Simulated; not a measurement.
# Run report: Sr₆BiZr₈O₂₄, geometry relaxation (part 1 of 3)

System: Sr₆BiZr₈O₂₄ (defect cell, 39 atoms in the cell).
Method: DFT, PBEsol, PAW, plane waves.

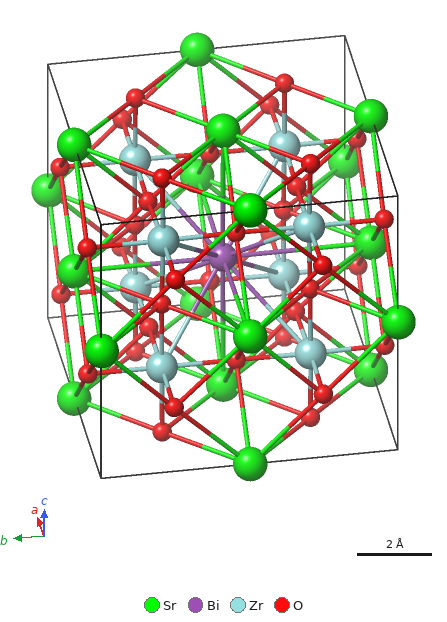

Figure 1. The starting structure (ball-and-stick view of the cell of the calculation, seen at an oblique angle).

**Input**
```yaml
crystal:
  lattice:
    - [8.260000, 0.000000, 0.000000]
    - [0.000000, 8.260000, 0.000000]
    - [0.000000, 0.000000, 8.260000]
  atoms:
    - { symbol: Sr, position: [0.004837, 0.997042, 0.499242] }
    - { symbol: Sr, position: [0.995954, 0.497788, 0.002493] }
    - { symbol: Sr, position: [0.002825, 0.496887, 0.500893] }
    - { symbol: Sr, position: [0.498948, 0.001251, 0.999377] }
    - { symbol: Sr, position: [0.498992, 0.000458, 0.500742] }
    - { symbol: Sr, position: [0.497762, 0.499041, 0.998581] }
    - { symbol: Bi, position: [0.502065, 0.500368, 0.497960], spin: 1 }
    - { symbol: Zr, position: [0.247406, 0.249349, 0.251522] }
    - { symbol: Zr, position: [0.252288, 0.253993, 0.749020] }
    - { symbol: Zr, position: [0.252093, 0.750132, 0.250786] }
    - { symbol: Zr, position: [0.247273, 0.745888, 0.751891] }
    - { symbol: Zr, position: [0.745694, 0.251008, 0.247631] }
    - { symbol: Zr, position: [0.751000, 0.247771, 0.750012] }
    - { symbol: Zr, position: [0.750345, 0.749136, 0.250675] }
    - { symbol: Zr, position: [0.749176, 0.751745, 0.753936] }
    - { symbol: O, position: [0.247396, 0.250075, 0.999620] }
    - { symbol: O, position: [0.250412, 0.251128, 0.505056] }
    - { symbol: O, position: [0.251042, 0.749009, 0.996653] }
    - { symbol: O, position: [0.250016, 0.751331, 0.501484] }
    - { symbol: O, position: [0.751394, 0.247349, 0.997236] }
    - { symbol: O, position: [0.752608, 0.250786, 0.497968] }
    - { symbol: O, position: [0.747053, 0.749975, 0.998708] }
    - { symbol: O, position: [0.749360, 0.752741, 0.498812] }
    - { symbol: O, position: [0.998181, 0.251200, 0.248609] }
    - { symbol: O, position: [0.998463, 0.253447, 0.756264] }
    - { symbol: O, position: [0.002637, 0.752958, 0.250225] }
    - { symbol: O, position: [0.004155, 0.748528, 0.752312] }
    - { symbol: O, position: [0.503920, 0.254842, 0.255451] }
    - { symbol: O, position: [0.504121, 0.250607, 0.746748] }
    - { symbol: O, position: [0.498580, 0.749581, 0.252184] }
    - { symbol: O, position: [0.498253, 0.752977, 0.749002] }
    - { symbol: O, position: [0.250852, 0.999519, 0.253126] }
    - { symbol: O, position: [0.249649, 0.001674, 0.750692] }
    - { symbol: O, position: [0.254785, 0.499065, 0.249930] }
    - { symbol: O, position: [0.251401, 0.501012, 0.753566] }
    - { symbol: O, position: [0.749207, 0.000758, 0.251667] }
    - { symbol: O, position: [0.751002, 0.003820, 0.751153] }
    - { symbol: O, position: [0.752372, 0.499192, 0.246748] }
    - { symbol: O, position: [0.752661, 0.499724, 0.748434] }
  symmetry: { detect: false }
kpoints:
  mp_grid: { grid: [1, 1, 1], shift: [0.25, 0.25, 0.25] }
hamiltonian:
  xc: pbesol
magnetization:
  spin_polarized: true
scf:
  occupations: { method: fermi_dirac, width: 0.01 }
relax:
  f_tol: 0.03
  max_steps: 80
  escape_saddle: false
  adjacent_minimum: "off"
output:
  forces: true
  eigenvalues: true
  populations: true
```

Run on 8 threads of AMD EPYC, 14 GiB of memory available, shared host.

Launched with:
```bash
dft run in.yaml --threads 8 --pin off --max-ram 13300MiB --runs-dir r --events-out ev --progress --plain
```

**The program's output**
```
Pseudopotentials: kind: paw
Functional definition: PBEsol
  exchange = pbesol_x
  correlation = pbesol_c
Crystal: 39 atoms, lattice volume = 563.560 Å³
Basis set: ecut = 420 eV, 11067 PW (Γ), exchange–correlation on 120×120×120 points (8 copies of the dense FFT grid, shifted against one another)
Bands: 197, of which v1, the nominal top of the filled ones, is band 158 counted from 1 (157 counted from 0)
Symmetry: 1 space group operations
k-points: 1
Non-local potential: Sr, projectors of the file, l = 0: 3, l = 1: 2, l = 2: 2
Non-local potential: Bi, projectors of the file, l = 0: 2, l = 1: 2, l = 2: 2, l = 3: 2
Non-local potential: Zr, projectors of the file, l = 0: 3, l = 1: 2, l = 2: 2, l = 3: 2
Non-local potential: O, projectors of the file, l = 0: 2, l = 1: 2, l = 2: 1
PAW form: soft (Blöchl's): semilocal exchange-correlation on the pseudo side does not see the compensation charge
PAW frozen core: Sr, regenerated for the run's functional, and the local potential with it (the file was generated under x = pbe(κ = 0.804, μ = 0.2195149727645171), c = pbe(β = 0.06672455060314922))
PAW frozen core: Bi, regenerated for the run's functional, and the local potential with it (the file was generated under x = pbe(κ = 0.804, μ = 0.2195149727645171), c = pbe(β = 0.06672455060314922))
PAW frozen core: Zr, regenerated for the run's functional, and the local potential with it (the file was generated under x = pbe(κ = 0.804, μ = 0.2195149727645171), c = pbe(β = 0.06672455060314922))
PAW frozen core: O, regenerated for the run's functional, and the local potential with it (the file was generated under x = pbe(κ = 0.804, μ = 0.2195149727645171), c = pbe(β = 0.06672455060314922))
PAW one-centre angular grid: Sr, 110 points (default); XC on 64 Gauss nodes
PAW one-centre angular grid: Bi, 590 points (default); XC on 64 Gauss nodes
PAW one-centre angular grid: Zr, 590 points (default); XC on 64 Gauss nodes
PAW one-centre angular grid: O, 110 points (default); XC on 64 Gauss nodes
Initial density: superposition of atomic densities (chi_scale 0.1, normalization cell, long waves kept (reshape's long-wave potential 0.17 eV rms))
Starting moments: Σ|m| = 1 μB on 1 of 39 sites
Initial wavefunctions: pseudopotential atomic-orbital guess
Functional: x = pbesol(κ = 0.804, μ = 0.12345679012345678), c = pbesol(β = 0.046)
SCF iter   1: F=—  HF=-79746.885846 eV  |F-HF|=—  |Δ(HF+E_count)|=         —  Δρ=2.98e-2 (↑2.98e-2 ↓2.85e-2)  dr2=2.18e1  dr2_m=4.27e-2  M=0.080 μB ∫|m|=0.288 μB  β_m=0.30  ethr=3.10e-3  ⟨swp⟩=8.5  Hψ=2027  notcnv=0  defer=23
Mixer restart at iter 1: flushing history
preconditioner: auto → Kerker (q_TF=auto, 2.476 Å⁻¹)  [metal: Δε(μ)=0.003 eV  Ē_g=16.001 eV  σ=0.010 eV  W_gap=0.08  n_scr=146 (ndim 8)  ℏωp=26.5 eV  f_vac=0.016  D(μ)=49.79/eV (n_scr^D=618)]
spin=Collinear: Kerker preconditioning applied to the charge; magnetization (m = ρ↑ − ρ↓) channel mixes plain (no charge-response kernel on spin).
SCF iter   2: F=—  HF=-79745.716663 eV  |F-HF|=—  |Δ(HF+E_count)|=    1.17e0  Δρ=2.07e-2 (↑2.07e-2 ↓1.95e-2)  dr2=1.41e1  dr2_m=2.28e-2  M=0.095 μB ∫|m|=0.239 μB  β_m=0.64  ethr=3.10e-3  ⟨swp⟩=2.0  Hψ=472  notcnv=0  defer=60
SCF iter   3: F=—  HF=-79744.396082 eV  |F-HF|=—  |Δ(HF+E_count)|=    1.32e0  Δρ=1.76e-2 (↑1.76e-2 ↓1.76e-2)  dr2=9.90e0  dr2_m=1.49e-3  M=0.016 μB ∫|m|=0.097 μB  β_m=0.58  ethr=3.10e-3  ⟨swp⟩=3.5  Hψ=622  notcnv=0  defer=60
SCF iter   4: F=—  HF=-79742.703410 eV  |F-HF|=—  |Δ(HF+E_count)|=    1.69e0  Δρ=8.32e-3 (↑7.45e-3 ↓8.32e-3)  dr2=2.57e0  dr2_m=2.34e-3  M=0.131 μB ∫|m|=0.150 μB  β_m=0.59  ethr=3.10e-3  ⟨swp⟩=2.5  Hψ=607  notcnv=0  defer=60
SCF iter   5: F=—  HF=-79742.479512 eV  |F-HF|=—  |Δ(HF+E_count)|=   2.24e-1  Δρ=7.57e-3 (↑6.41e-3 ↓7.57e-3)  dr2=1.64e0  dr2_m=3.20e-3  M=0.157 μB ∫|m|=0.198 μB  β_m=0.58  ethr=8.17e-4  ⟨swp⟩=3.0  Hψ=589  notcnv=0  defer=60
SCF iter   6: F=—  HF=-79742.363229 eV  |F-HF|=—  |Δ(HF+E_count)|=   1.16e-1  Δρ=5.04e-3 (↑3.69e-3 ↓5.04e-3)  dr2=5.75e-1  dr2_m=1.99e-2  M=0.528 μB ∫|m|=0.562 μB  β_m=0.60  ethr=5.21e-4  ⟨swp⟩=2.0  Hψ=440  notcnv=0  defer=60
SCF iter   7: F=—  HF=-79742.358530 eV  |F-HF|=—  |Δ(HF+E_count)|=         —  Δρ=5.30e-3 (↑3.32e-3 ↓5.30e-3)  dr2=3.95e-1  dr2_m=3.52e-2  M=0.856 μB ∫|m|=0.919 μB  β_m=0.60  ethr=1.82e-4  ⟨swp⟩=3.0  Hψ=574  notcnv=0  defer=60
Mixer restart at iter 7: flushing history
SCF iter   8: F=—  HF=-79742.401031 eV  |F-HF|=—  |Δ(HF+E_count)|=   4.25e-2  Δρ=7.00e-3 (↑2.62e-3 ↓7.00e-3)  dr2=5.02e-1  dr2_m=5.04e-2  M=0.995 μB ∫|m|=1.113 μB  β_m=0.48  ethr=1.25e-4  ⟨swp⟩=2.0  Hψ=582  notcnv=0  defer=60
SCF iter   9: F=—  HF=-79742.361881 eV  |F-HF|=—  |Δ(HF+E_count)|=   3.91e-2  Δρ=2.48e-3 (↑1.54e-3 ↓2.48e-3)  dr2=9.06e-2  dr2_m=1.40e-2  M=0.999 μB ∫|m|=1.131 μB  β_m=0.56  ethr=1.25e-4  ⟨swp⟩=2.0  Hψ=430  notcnv=0  defer=60
preconditioner: auto → Resta (q_TF=auto, 2.476 Å⁻¹)  ε∞=3.7  [insulator: Δε(μ)=0.063 eV  Ē_g=16.205 eV  σ=0.010 eV  W_gap=0.92  n_scr=146 (ndim 8)  ℏωp=26.5 eV  f_vac=0.031  D(μ)=8.67/eV (n_scr^D=32)  ε∞_Penn≈3.7]
spin=Collinear: Resta preconditioning applied to the charge; magnetization (m = ρ↑ − ρ↓) channel mixes plain (no charge-response kernel on spin).
SCF iter  10: F=—  HF=-79742.364395 eV  |F-HF|=—  |Δ(HF+E_count)|=         —  Δρ=1.49e-3 (↑1.23e-3 ↓1.49e-3)  dr2=4.81e-2  dr2_m=3.96e-3  M=1.000 μB ∫|m|=1.192 μB  β_m=0.74  ethr=2.88e-5  ⟨swp⟩=2.0  Hψ=558  notcnv=0  defer=60
Mixer restart at iter 10: flushing history
SCF iter  11: F=—  HF=-79742.371283 eV  |F-HF|=—  |Δ(HF+E_count)|=   6.89e-3  Δρ=1.27e-3 (↑9.20e-4 ↓1.27e-3)  dr2=3.01e-2  dr2_m=9.43e-4  M=1.000 μB ∫|m|=1.223 μB  β_m=0.70  ethr=1.53e-5  ⟨swp⟩=2.0  Hψ=618  notcnv=0  defer=60
SCF iter  12: F=—  HF=-79742.374775 eV  |F-HF|=—  |Δ(HF+E_count)|=   3.49e-3  Δρ=1.01e-3 (↑5.57e-4 ↓1.01e-3)  dr2=1.74e-2  dr2_m=6.30e-4  M=1.000 μB ∫|m|=1.231 μB  β_m=0.66  ethr=9.57e-6  ⟨swp⟩=2.0  Hψ=596  notcnv=0  defer=60
SCF iter  13: F=—  HF=-79742.378998 eV  |F-HF|=—  |Δ(HF+E_count)|=   4.22e-3  Δρ=5.05e-4 (↑3.90e-4 ↓5.05e-4)  dr2=4.95e-3  dr2_m=1.32e-4  M=1.000 μB ∫|m|=1.246 μB  β_m=0.56  ethr=5.52e-6  ⟨swp⟩=2.0  Hψ=585  notcnv=0  defer=60
SCF iter  14: F=—  HF=-79742.380978 eV  |F-HF|=—  |Δ(HF+E_count)|=   1.98e-3  Δρ=1.54e-4 (↑1.25e-4 ↓1.54e-4)  dr2=5.75e-4  dr2_m=1.86e-5  M=1.000 μB ∫|m|=1.252 μB  β_m=0.62  ethr=1.57e-6  ⟨swp⟩=2.0  Hψ=531  notcnv=0  defer=60
SCF iter  15: F=—  HF=-79742.381853 eV  |F-HF|=—  |Δ(HF+E_count)|=   8.74e-4  Δρ=1.33e-4 (↑8.74e-5 ↓1.33e-4)  dr2=2.79e-4  dr2_m=1.29e-5  M=1.000 μB ∫|m|=1.254 μB  β_m=0.58  ethr=1.82e-7  ⟨swp⟩=2.0  Hψ=543  notcnv=0  defer=60
SCF iter  16: F=—  HF=-79742.382075 eV  |F-HF|=—  |Δ(HF+E_count)|=   2.22e-4  Δρ=3.41e-5 (↑3.12e-5 ↓3.41e-5)  dr2=1.74e-5  dr2_m=2.37e-6  M=1.000 μB ∫|m|=1.253 μB  β_m=0.67  ethr=8.86e-8  ⟨swp⟩=2.0  Hψ=537  notcnv=0  defer=60
SCF iter  17: F=—  HF=-79742.382120 eV  |F-HF|=—  |Δ(HF+E_count)|=   4.54e-5  Δρ=2.59e-5 (↑2.01e-5 ↓2.59e-5)  dr2=1.02e-5  dr2_m=5.75e-7  M=1.000 μB ∫|m|=1.252 μB  β_m=0.61  ethr=5.51e-9  ⟨swp⟩=3.0  Hψ=622  notcnv=0  defer=60
SCF iter  18: F=—  HF=-79742.382124 eV  |F-HF|=—  |Δ(HF+E_count)|=   4.30e-6  Δρ=1.03e-5 (↑7.69e-6 ↓1.03e-5)  dr2=1.31e-6  dr2_m=1.10e-7  M=1.000 μB ∫|m|=1.252 μB  β_m=0.65  ethr=3.23e-9  ⟨swp⟩=16.0  Hψ=2140  notcnv=0
SCF iter  19: F=—  HF=-79742.382125 eV  |F-HF|=—  |Δ(HF+E_count)|=   1.23e-6  Δρ=1.98e-5 (↑3.60e-6 ↓1.98e-5)  dr2=3.70e-6  dr2_m=4.12e-7  M=1.000 μB ∫|m|=1.252 μB  β_m=0.62  ethr=4.16e-10  ⟨swp⟩=5.0  Hψ=921  notcnv=0
SCF iter  20: F=-79742.382125 eV  HF=-79742.382125 eV  |F-HF|=3.47e-7  |Δ(HF+E_count)|=   3.91e-8  Δρ=7.68e-6 (↑1.51e-6 ↓7.68e-6)  dr2=5.18e-7  dr2_m=7.08e-8  M=1.000 μB ∫|m|=1.251 μB  ethr=4.16e-10  ⟨swp⟩=3.5  Hψ=818  notcnv=0
relax step   1: F+E_penalty+E_count = -79742.38212506 eV  Δ(F+E_penalty+E_count) = +0.000e0 eV  max|allowed force component| = 2.041e0 eV/Å  Δτ_max = 0.0000 Å  (20 SCF iters, dr2 threshold 2.25e-5 eV, accepted)
Initial density: handed on by an earlier stage of this run
Starting moments: Σ|m| = 1 μB on 1 of 39 sites; this step starts from the density that it was given
Initial wavefunctions: those handed on with the density
preconditioner: auto → Resta (q_TF=auto, 2.476 Å⁻¹)  ε∞=3.7  [insulator: Δε(μ)=0.078 eV  Ē_g=16.197 eV  σ=0.010 eV  W_gap=0.96  n_scr=146 (ndim 8)  ℏωp=26.5 eV  f_vac=0.041  D(μ)=4.05/eV (n_scr^D=18)  ε∞_Penn≈3.7]
spin=Collinear: Resta preconditioning applied to the charge; magnetization (m = ρ↑ − ρ↓) channel mixes plain (no charge-response kernel on spin).
Mixer restart at iter 5: flushing history
relax step   2: F+E_penalty+E_count = -79744.38528290 eV  Δ(F+E_penalty+E_count) = -2.003e0 eV  max|allowed force component| = 4.693e-1 eV/Å  Δτ_max = 0.1958 Å  (11 SCF iters, dr2 threshold 1.00e-4 eV, accepted)
preconditioner: auto → Resta (q_TF=auto, 2.476 Å⁻¹)  ε∞=3.7  [insulator: Δε(μ)=0.108 eV  Ē_g=16.157 eV  σ=0.010 eV  W_gap=0.99  n_scr=146 (ndim 8)  ℏωp=26.5 eV  f_vac=0.044  D(μ)=1.08/eV (n_scr^D=0)  ε∞_Penn≈3.7]
spin=Collinear: Resta preconditioning applied to the charge; magnetization (m = ρ↑ − ρ↓) channel mixes plain (no charge-response kernel on spin).
Mixer restart at iter 4: flushing history
relax step   3: F+E_penalty+E_count = -79744.54503803 eV  Δ(F+E_penalty+E_count) = -1.598e-1 eV  max|allowed force component| = 5.922e-1 eV/Å  Δτ_max = 0.1028 Å  (13 SCF iters, dr2 threshold 1.38e-5 eV, accepted)
preconditioner: auto → Resta (q_TF=auto, 2.476 Å⁻¹)  ε∞=3.7  [insulator: Δε(μ)=0.085 eV  Ē_g=16.182 eV  σ=0.010 eV  W_gap=0.97  n_scr=146 (ndim 8)  ℏωp=26.5 eV  f_vac=0.044  D(μ)=2.76/eV (n_scr^D=6)  ε∞_Penn≈3.7]
spin=Collinear: Resta preconditioning applied to the charge; magnetization (m = ρ↑ − ρ↓) channel mixes plain (no charge-response kernel on spin).
Mixer restart at iter 2: flushing history
relax step   4: F+E_penalty+E_count = -79744.75615277 eV  Δ(F+E_penalty+E_count) = -2.111e-1 eV  max|allowed force component| = 5.738e-1 eV/Å  Δτ_max = 0.1979 Å  (10 SCF iters, dr2 threshold 2.19e-5 eV, accepted)
preconditioner: auto → Resta (q_TF=auto, 2.476 Å⁻¹)  ε∞=3.7  [insulator: Δε(μ)=0.086 eV  Ē_g=16.237 eV  σ=0.010 eV  W_gap=0.97  n_scr=146 (ndim 8)  ℏωp=26.5 eV  f_vac=0.045  D(μ)=2.67/eV (n_scr^D=6)  ε∞_Penn≈3.7]
spin=Collinear: Resta preconditioning applied to the charge; magnetization (m = ρ↑ − ρ↓) channel mixes plain (no charge-response kernel on spin).
relax step   5: F+E_penalty+E_count = -79745.01864290 eV  Δ(F+E_penalty+E_count) = -2.625e-1 eV  max|allowed force component| = 8.863e-1 eV/Å  Δτ_max = 0.1983 Å  (10 SCF iters, dr2 threshold 1.00e-4 eV, accepted)
preconditioner: auto → Resta (q_TF=auto, 2.476 Å⁻¹)  ε∞=3.6  [insulator: Δε(μ)=0.038 eV  Ē_g=16.283 eV  σ=0.010 eV  W_gap=0.74  n_scr=146 (ndim 8)  ℏωp=26.5 eV  f_vac=0.044  D(μ)=26.76/eV (n_scr^D=250)  ε∞_Penn≈3.6]
spin=Collinear: Resta preconditioning applied to the charge; magnetization (m = ρ↑ − ρ↓) channel mixes plain (no charge-response kernel on spin).
```
